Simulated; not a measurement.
```sh
dft run in.yaml --threads 2 --pin off --events-out ev --progress --plain --max-ram 4352MiB
```

```yaml
crystal:
  periodic: [false, false, false]
  atoms:
    - {symbol: C, position_ang: [-1.538173, -0.247325, -0.172691]}
    - {symbol: Si, position_ang: [-0.031923, 0.315049, 0.268307]}
    - {symbol: C, position_ang: [1.644815, 0.295623, 0.718709]}
    - {symbol: H, position_ang: [-2.419127, 0.360500, -0.375624]}
    - {symbol: H, position_ang: [2.422959, 0.476695, -0.016231]}
    - {symbol: H, position_ang: [1.945659, 0.374437, 1.758693]}
basis:
  gaussian: {orbitals: "def2-TZVPPD.json"}
total_charge: -1
hamiltonian: {xc: {name: B3LYP}, dispersion: d4}
```

What structure does this define?

The species is C₂H₃Si⁻. The point group is Cs. Coordination, clear cases only: 1 C bent; 1 Si bent.

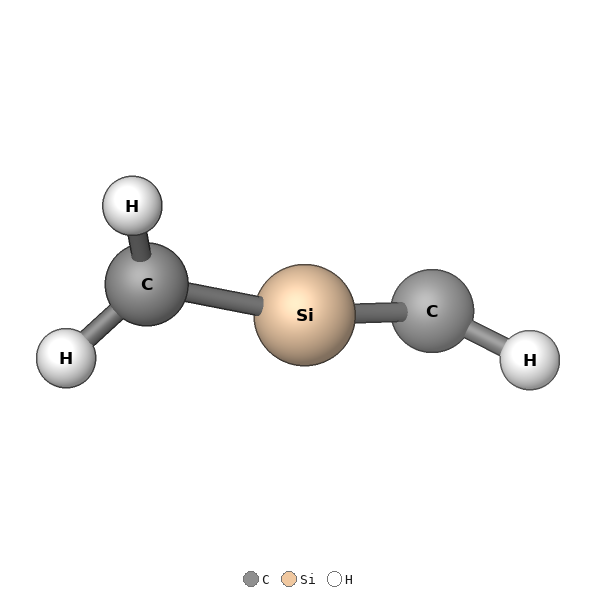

Time and hardware: the B3LYP-D4/def2-TZVPPD run behind this (6 atoms in its input) needed 2.6 s (wall time) on 2 threads of Arm Neoverse V1. The host was shared with other jobs. The program was a development build.
